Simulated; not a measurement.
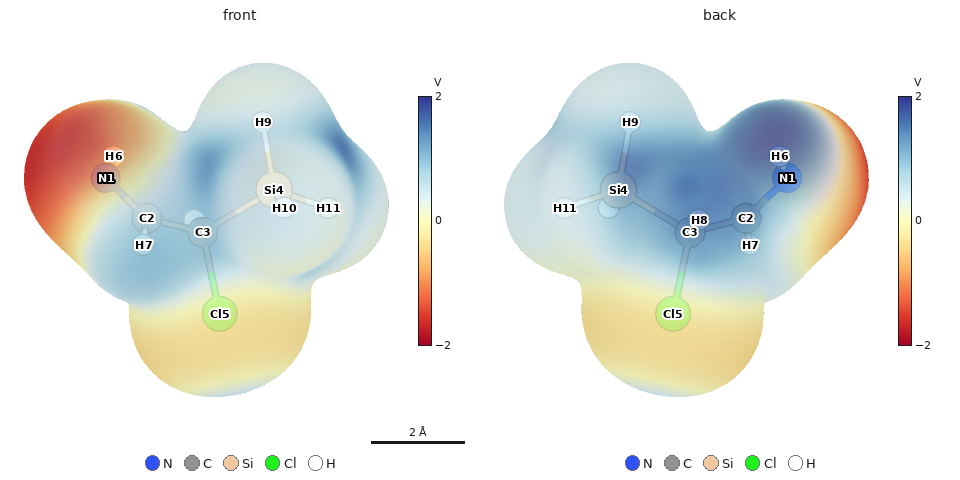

Figure. C₂H₆ClNSi (SMILES N=CC([SiH3])Cl). The molecular electrostatic potential painted on the density surface at 0.002 e/bohr³, seen from the front and from behind; red is negative and blue positive.

Geometry: PBE0-D4/def2-TZVP.

Level of theory: RKS PBE0-D4/def2-TZVPP.

Input

```
crystal:
  periodic: [false, false, false]
  atoms:
    - {symbol: N, position_ang: [0.344136, 0.567172, 2.179749]}
    - {symbol: C, position_ang: [0.790723, 0.050328, 1.118330]}
    - {symbol: C, position_ang: [0.000595, -0.690357, 0.087958]}
    - {symbol: Si, position_ang: [-0.491613, 0.444118, -1.357804]}
    - {symbol: Cl, position_ang: [0.960334, -2.040162, -0.596772]}
    - {symbol: H, position_ang: [-0.653564, 0.377382, 2.298099]}
    - {symbol: H, position_ang: [1.851262, 0.179483, 0.885476]}
    - {symbol: H, position_ang: [-0.894104, -1.128461, 0.535898]}
    - {symbol: H, position_ang: [-1.368480, 1.519794, -0.826745]}
    - {symbol: H, position_ang: [0.742598, 1.026555, -1.936149]}
    - {symbol: H, position_ang: [-1.216686, -0.362949, -2.367540]}
basis:
  gaussian: {orbitals: def2-TZVPP}
hamiltonian: {xc: pbe0, dispersion: d4}
output: {orbitals: {seedname: orbitals}}
```

Command:

```sh
dft run in.yaml --threads 4 --pin off --events-out ev --progress --plain --max-ram 10444MiB
```

### Where is the surface potential most negative and most positive?

The most negative region (about −1.8 V) lies over N1, the most positive (about +1.8 V) over H6. Cl5 shows a σ-hole: about +0.5 V at the tip opposite its bond, against about −0.3 V on its flanks. N1 is a likely acceptor of a hydrogen bond.

Run time: the PBE0-D4/def2-TZVPP single point behind this (11 atoms in its input) needed 3.9 s of wall time on 4 threads of Arm Neoverse V2. The host was shared, so the time is rough. The program was a development build.
